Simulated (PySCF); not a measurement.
## Geometry relaxation, with input and output: C2H8Si

The run: geometry relaxation of C2H8Si, SMILES C[SiH2]C. Method and program: PBE0-D3(BJ)/def2-SVPD geometry optimisation, gas phase (PySCF 2.14.0).

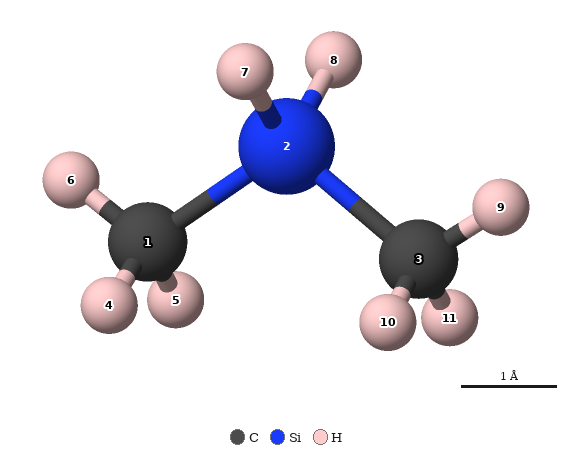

The input geometry (ball-and-stick view, seen at a tilt; atoms are numbered from 1 in the order of the input). Bond lengths as drawn: C–H 1.09 Å, C–Si 1.90 Å and H–Si 1.47 Å.

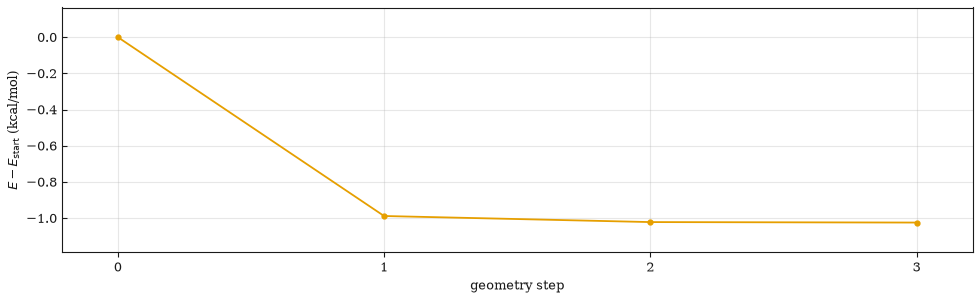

Progress of the relaxation, step by step (steps are counted from 0).

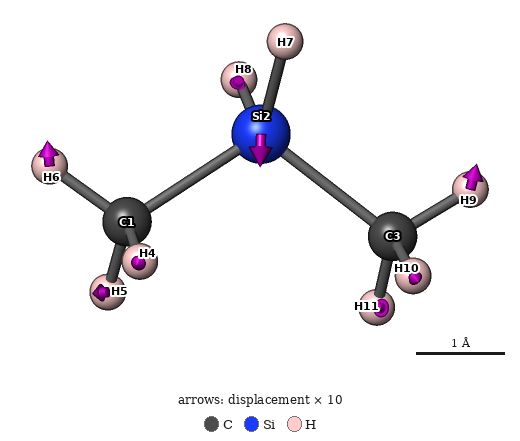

The starting structure with the displacements as pink arrows, magnified 10 times (ball-and-stick view, seen at a tilt). The two geometries are laid on each other by the best rigid fit. The energy falls by 1.02 kcal/mol in 3 geometry steps. The largest force component goes from 1.2 to 0.008 eV/Å. Si2 moves most after the best rigid fit: 0.038 Å. By element the largest moves are Si 0.038 Å, H 0.031 Å, C 0.006 Å. Among the contacts that change: Si2–H7 1.469 → 1.498 Å, C1–Si2 1.899 → 1.880 Å, C1–H4 1.087 → 1.100 Å. Among the angles that change: C1–Si2–C3 109.3° → 111.5°. (Atoms are counted from 1 in the order of the input.)

The input that produced these results follows, with the program's output.

**Input file**
```
{"job": {"xc": "PBE0", "basis": "def2-SVPD", "d3": "d3bj", "grid": 2, "kind": "geom"}, "charge": 0, "multiplicity": 1}
C     -1.571798    -0.161044     0.104629
Si     0.077163     0.758231    -0.098613
C      1.505562    -0.490525    -0.019990
H     -1.629275    -0.665090     1.065462
H     -1.704742    -0.913698    -0.667689
H     -2.412823     0.523019     0.043093
H      0.226081     1.747049     0.978040
H      0.098901     1.452046    -1.393755
H      2.463802    -0.000042    -0.162951
H      1.537441    -0.997526     0.940476
H      1.409687    -1.252421    -0.788702
```

The first line tells a small driver script what to run in PySCF; the rest is the geometry in Å.

Run as:
```bash
OMP_NUM_THREADS=1 python <driver script> task.json out
```

**Output**
```
step   0  E = -370.16421490  max force = 0.022598
step   1  E = -370.16578992  max force = 0.002717
step   2  E = -370.16584343  max force = 0.001047
step   3  E = -370.16584763  max force = 0.000155
optimisation converged
```

**Trajectory as extended XYZ (Å, eV, eV/Å), 4 frames, from step=0 to step=3**
```
11
Properties=species:S:1:pos:R:3:forces:R:3 step=0 energy=-10072.68134
C    -1.5718   -0.1610    0.1046    0.5398   0.4171  -0.0796
Si    0.0772    0.7582   -0.0986   -0.1187  -1.1620   0.1497
C     1.5056   -0.4905   -0.0200   -0.4423   0.5259  -0.0393
H    -1.6293   -0.6651    1.0655    0.0381  -0.1988   0.4408
H    -1.7047   -0.9137   -0.6677    0.0037  -0.3111  -0.3712
H    -2.4128    0.5230    0.0431   -0.3821   0.3282  -0.0279
H     0.2261    1.7470    0.9780    0.0552   0.3761   0.3392
H     0.0989    1.4521   -1.3938    0.0126   0.2763  -0.4264
H     2.4638    0.0000   -0.1630    0.4369   0.2380  -0.0648
H     1.5374   -0.9975    0.9405   -0.0426  -0.1874   0.4453
H     1.4097   -1.2524   -0.7887   -0.1007  -0.3022  -0.3657
11
Properties=species:S:1:pos:R:3:forces:R:3 step=1 energy=-10072.72420
C    -1.5881   -0.1569    0.1103    0.0033  -0.1058   0.0095
Si    0.0707    0.7073   -0.0955    0.0138   0.1397  -0.0091
C     1.5173   -0.4937   -0.0185   -0.0237  -0.1023   0.0105
H    -1.6503   -0.6665    1.0848    0.0097   0.0136  -0.0239
H    -1.7356   -0.9172   -0.6730    0.0069   0.0205   0.0185
H    -2.4280    0.5512    0.0500    0.0483   0.0249  -0.0044
H     0.2273    1.7426    0.9785   -0.0032  -0.0305  -0.0135
H     0.0948    1.4313   -1.4088   -0.0029  -0.0315   0.0176
H     2.4808    0.0184   -0.1596   -0.0417   0.0340  -0.0001
H     1.5523   -1.0089    0.9544   -0.0093   0.0152  -0.0234
H     1.4313   -1.2646   -0.8006   -0.0013   0.0221   0.0184
11
Properties=species:S:1:pos:R:3:forces:R:3 step=2 energy=-10072.72566
C    -1.5808   -0.1601    0.1104   -0.0138  -0.0433   0.0048
Si    0.0712    0.7124   -0.0961    0.0054   0.0538  -0.0041
C     1.5095   -0.4953   -0.0180    0.0053  -0.0449   0.0039
H    -1.6406   -0.6690    1.0844    0.0039   0.0069  -0.0027
H    -1.7272   -0.9191   -0.6732    0.0026   0.0092   0.0003
H    -2.4174    0.5511    0.0502    0.0012   0.0090   0.0006
H     0.2278    1.7447    0.9784   -0.0003  -0.0064   0.0013
H     0.0948    1.4323   -1.4097   -0.0014  -0.0098  -0.0024
H     2.4706    0.0202   -0.1587    0.0009   0.0086   0.0010
H     1.5422   -1.0095    0.9546   -0.0031   0.0071  -0.0027
H     1.4224   -1.2646   -0.8004   -0.0007   0.0098  -0.0001
11
Properties=species:S:1:pos:R:3:forces:R:3 step=3 energy=-10072.72577
C    -1.5797   -0.1610    0.1106   -0.0050  -0.0056   0.0013
Si    0.0715    0.7147   -0.0965    0.0009   0.0080  -0.0005
C     1.5081   -0.4963   -0.0179    0.0040  -0.0063   0.0006
H    -1.6379   -0.6695    1.0847    0.0020   0.0018   0.0011
H    -1.7255   -0.9191   -0.6736    0.0009   0.0030  -0.0026
H    -2.4160    0.5507    0.0512   -0.0020  -0.0001   0.0017
H     0.2282    1.7458    0.9786    0.0002  -0.0008   0.0011
H     0.0948    1.4324   -1.4110   -0.0007  -0.0040  -0.0026
H     2.4693    0.0196   -0.1575    0.0021  -0.0008   0.0019
H     1.5391   -1.0100    0.9547   -0.0019   0.0016   0.0010
H     1.4205   -1.2642   -0.8012   -0.0005   0.0032  -0.0030
```

**Results in brief**

| quantity | value |
| --- | --- |
| outcome | converged |
| total energy | −370.165848 hartree |
| dipole moment | 0.78 D |
| point group | C2v |
| hardware | 1 CPU thread, shared host |
| wall time | 21 s |
| peak memory | 0.56 GiB |

Hardware used: one thread of Arm Neoverse V2. The machine was shared with other jobs.
